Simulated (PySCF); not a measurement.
## Core-level calculation of C$_{4}$H$_{5}$ClOSi

C$_{4}$H$_{5}$ClOSi, computed with delta-SCF UKS B3LYP, pcX-2 on the ionised atom, pcseg-1 elsewhere, spin-free X2C (PySCF 2.14.0).

Figures and captions count atoms from 1; the log counts them from 0 in places.

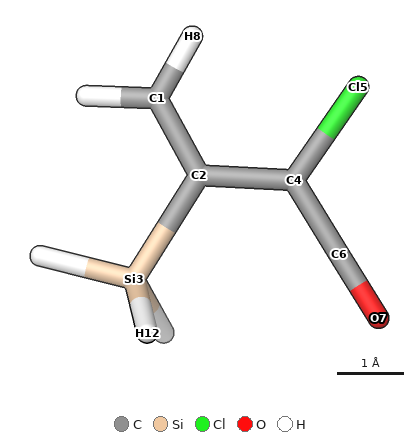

Figure 1. The input geometry (stick view, seen on its broad side; atoms are numbered from 1 in the order of the input).

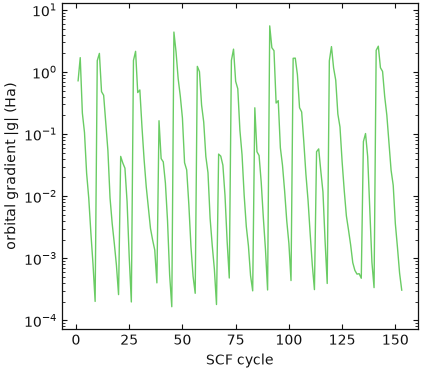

Figure 2. Convergence of the self-consistent field: orbital gradient |g| against the SCF cycle. All cycles printed in the log are drawn one after another.

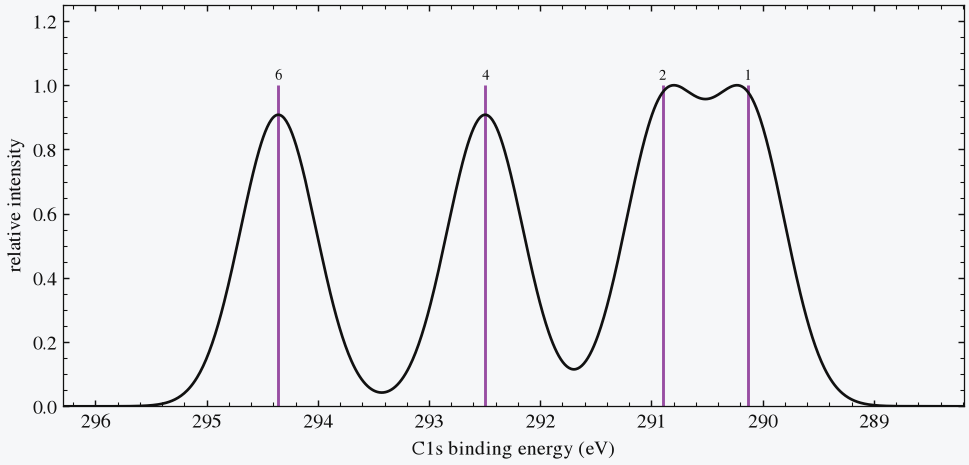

Figure 3. C1s binding energies by ΔSCF of the atoms computed, labelled by atom number, with a Gaussian envelope of 0.8 eV full width. They run from 290.13 eV (atom 1) to 294.35 eV (atom 6).

The input and output of the run follow.

**The input**
```
{"job": {"kind": "xps", "xc": "B3LYP"}, "charge": 0, "multiplicity": 1}
C      0.496936    -1.828726     0.058945
C      0.748686    -0.506136     0.084082
Si    -0.674928     0.700162    -0.196570
C      2.086909     0.016036     0.328222
Cl     3.448434    -1.039369     0.618490
C      2.403335     1.310377     0.346430
O      2.684889     2.434176     0.366452
H      1.288445    -2.567602     0.220631
H     -0.511651    -2.205352    -0.122576
H     -0.834333     1.598163     0.988070
H     -1.919142    -0.089800    -0.415379
H     -0.397120     1.563968    -1.385034
```

The first line tells a small driver script what to run in PySCF; the rest is the geometry in Å.

Run as:
```bash
OMP_NUM_THREADS=1 python <driver script> task.json out
```

**What the program printed**
```
ground state, core basis on atom 0 (C), 162 functions
  cycle   1  E = -982.07199782  |g| = 7.21e-01
  cycle   2  E = -981.60748347  |g| = 1.70e+00
  cycle   3  E = -982.17279138  |g| = 2.18e-01
  cycle   4  E = -982.18307002  |g| = 1.06e-01
  cycle   5  E = -982.18589024  |g| = 2.34e-02
  cycle   6  E = -982.18601987  |g| = 9.33e-03
  cycle   7  E = -982.18603977  |g| = 2.56e-03
  cycle   8  E = -982.18603970  |g| = 8.04e-04
  cycle   9  E = -982.18604091  |g| = 2.02e-04
  E(ground) = -982.18558438 Eh
hole in C 1s of atom 0
  cycle   1  E = -970.92978845  |g| = 1.52e+00
[... 133 cycles left out ...]
  cycle   4  E = -961.40992414  |g| = 1.02e+00
  cycle   5  E = -962.25817957  |g| = 4.02e-01
  cycle   6  E = -962.34678893  |g| = 2.02e-01
  cycle   7  E = -962.37102085  |g| = 7.28e-02
  cycle   8  E = -962.37378682  |g| = 2.62e-02
  cycle   9  E = -962.37408802  |g| = 1.50e-02
  cycle  10  E = -962.37420104  |g| = 3.61e-03
  cycle  11  E = -962.37420593  |g| = 1.49e-03
  cycle  12  E = -962.37420811  |g| = 5.75e-04
  cycle  13  E = -962.37420872  |g| = 3.07e-04
  E(ion) = -962.37392031 Eh   <S^2> = 0.7597   hole on atom = 1.000   binding energy = 539.846 eV
```

**Results in brief**

```json
{"quantity": "outcome", "value": "converged"}
{"quantity": "hardware", "value": "1 CPU thread, shared host"}
{"quantity": "wall time", "value": "1.8 min"}
{"quantity": "peak memory", "value": "0.75 GiB"}
```

Hardware: one thread of Arm Neoverse V1. The machine was shared with other jobs.
